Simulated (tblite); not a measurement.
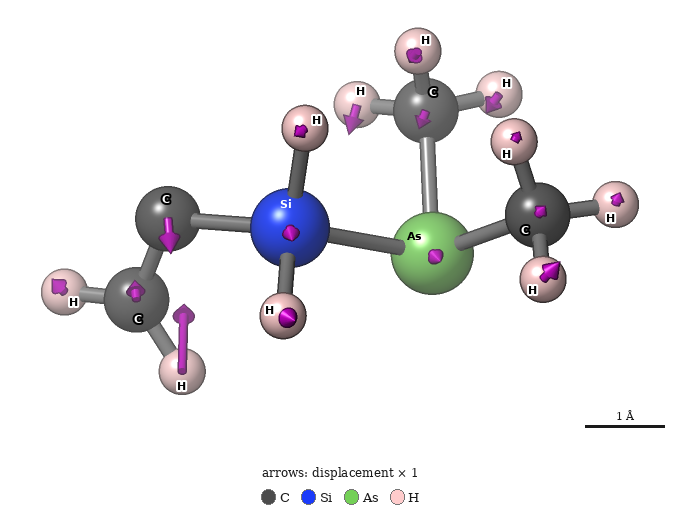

This is a relaxation of C$_{4}$H$_{10}$AsSi (multiplicity 2). The starting structure is drawn; purple arrows show the displacements, at their true length. The two geometries are superimposed by the best rigid fit.

The picture is a ball-and-stick view, seen from a free direction.

Theory: tblite, GFN2-xTB geometry optimisation, gas phase. 

### What did the optimiser do to the structure, and how much energy did it gain?

After 152 geometry steps the energy has fallen by 0.360 eV. The atom that moves furthest after the best rigid fit is an H atom (1.28 Å). By element the largest moves are H 1.28 Å, C 0.51 Å, Si 0.26 Å, As 0.25 Å. Among the contacts that change: As–Si 2.321 → 2.376 Å, C–C 1.347 → 1.299 Å, C–H 1.116 → 1.090 Å, C–Si 1.842 → 1.828 Å. Among the angles between lasting bonds that change: C–C–Si 120.6° → 142.9°, H–C–H 119.4° → 113.8°, C–C–H 118.9° → 122.3°. Among other motions, groups turn about C–Si by about 50°.

The GFN2-xTB geometry optimisation behind this (16 atoms in its input) took 1 s on one thread of Intel Xeon Platinum 8488C, with a peak memory of 0.18 GiB. The host was shared with other jobs.
